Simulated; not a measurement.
# A thicker film of RbMgF3 (001), MgF2 faces from two thinner ones

In a field along its normal an insulating film takes a dipole p. Written as a length, p/(ε₀AE), it should grow by 1 − 1/ε for each ångström added.

**Method.** Plane waves with PAW datasets (the program's set soft_2), PBE; perovskite films relaxed at a bulk in-plane lattice constant near the measured one, then held in weak fields of both signs with a dipole correction (A is the cell's area, E the outer field).

```
    run  distance between the outer atoms (Å)  p/(ε₀AE) (Å)
2 units                                 8.475         5.982
3 units                                12.662         8.274
5 units                                21.040             ?
```

Q: Estimate the withheld value from the rows shown.

Two rows fix a line: slope = (8.274 − 5.982) / (12.662 − 8.475) = 0.5474, intercept 1.3428. That slope means ε = 1/(1 − 0.5474) = 2.21. At 21.040 it gives 0.5474 × 21.040 + 1.3428 = 12.860 Å, beyond the rows fitted. Rounding of the rows alone allows about ±0.004 Å there; two rows can't show whether the line holds.

The run itself gives 12.861 Å: a miss of +0.001 Å, or 0.0 % of the value. The length is met to within 1 %, though ε is more sensitive than the length: the two thickest films give ε = 2.21.

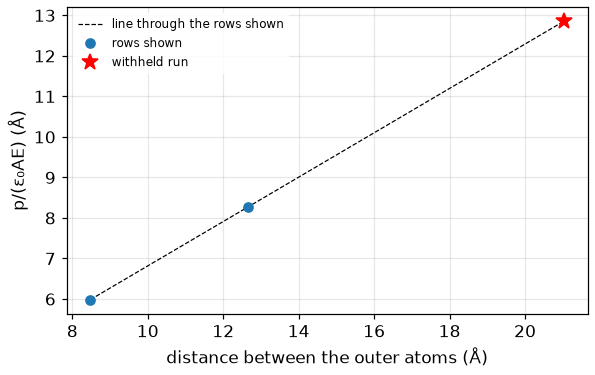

The fit and the withheld run.

**Limits.** This is the electronic response alone. A unit is one step of the cut along the normal (a plane, a pair of planes or a cell), and the layers relax along it, away from their bulk spacing where the functional's lattice constant differs from the one held.

Wall times in the study that this comes from, which may hold more runs than are used here, all on 4 threads of Arm Neoverse V1, shared host:

| run | level | formula | atoms | k-mesh | cutoff | runs | wall time |
| --- | --- | --- | --- | --- | --- | --- | --- |
| relaxation of atoms | PBE | Rb2Mg3F8 | 13 | 6×6×1 | 420 eV | 3 | 28 to 54 s each |
| SCF | PBE | Rb2Mg3F8 | 13 | 6×6×1 | 420 eV | 2 | 10 s each |
| relaxation of atoms | PBE | Rb3Mg4F11 | 18 | 6×6×1 | 420 eV | 1 | 90 s |
| SCF | PBE | Rb3Mg4F11 | 18 | 6×6×1 | 420 eV | 2 | 19 s each |
| relaxation of atoms and DOS | PBE | Rb5Mg6F17 | 28 | 6×6×1 | 420 eV | 1 | 4.8 min |
| SCF | PBE | Rb5Mg6F17 | 28 | 6×6×1 | 420 eV | 2 | 46 to 47 s each |
| relaxation of atoms | PBE | Rb5Mg6F17 | 28 | 6×6×1 | 420 eV | 2 | 2.3 min each |
| SCF and bands | PBE | RbMgF3 | 5 | 8×8×8 | 420 eV | 1 | 2.1 s |
| align-bands (post-processing) | PBE | Rb5Mg6F17 | 28 | – | – | 2 | 0.07 to 0.09 s each |
| SCF | HSE06 | RbMgF3 | 5 | 6×6×6 | 420 eV | 1 | 12 s |

[Logs are printed without paths, hosts, clocks, repeated set-up lines and the standing remarks that a program may print on its own settings, such as how far it seeks lower states.]
